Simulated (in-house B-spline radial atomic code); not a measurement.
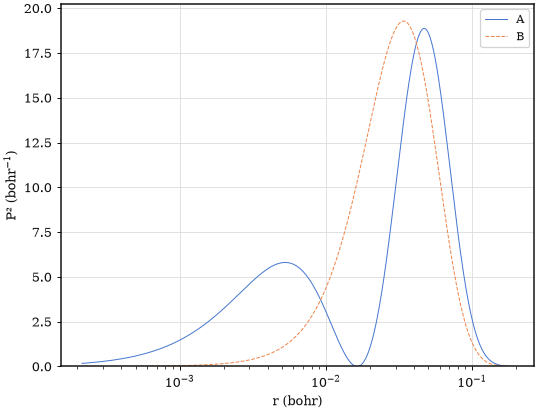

Np⁸⁵⁺ (Z = 93, 8 electrons) in the configuration [He] 2s2 2p4 (open shells shared over both j by 2j + 1). Method: Dirac-Coulomb PBE, spherical fractional occupations, Fermi nucleus, basis-set limit; computed with an in-house B-spline radial code.

```
Z = 93
electrons = 8.0
configuration = [He] 2s2 2p4
hamiltonian = dirac
method = pbe,pbe
spin_polarised = False
nucleus = fermi
rms_radius = 5.743554869145866
mass_number = 237
atomic_mass = 237.04817164
speed_of_light = 137.035999084
```

The plot shows the radial probability densities P² (large components) of 2s and 2p1/2.

Which curve belongs to which orbital?

A is 2s; B is 2p1/2. 2p1/2: outer maximum at 0.0334 bohr, ⟨r⟩ = 0.0438 bohr, 0 nodes, eigenvalue −30.88 keV; 2s: outer maximum at 0.0472 bohr, ⟨r⟩ = 0.0544 bohr, 1 node, eigenvalue −31.40 keV.

Time and hardware: the run behind this took 0.47 s on one thread (processor not recorded).
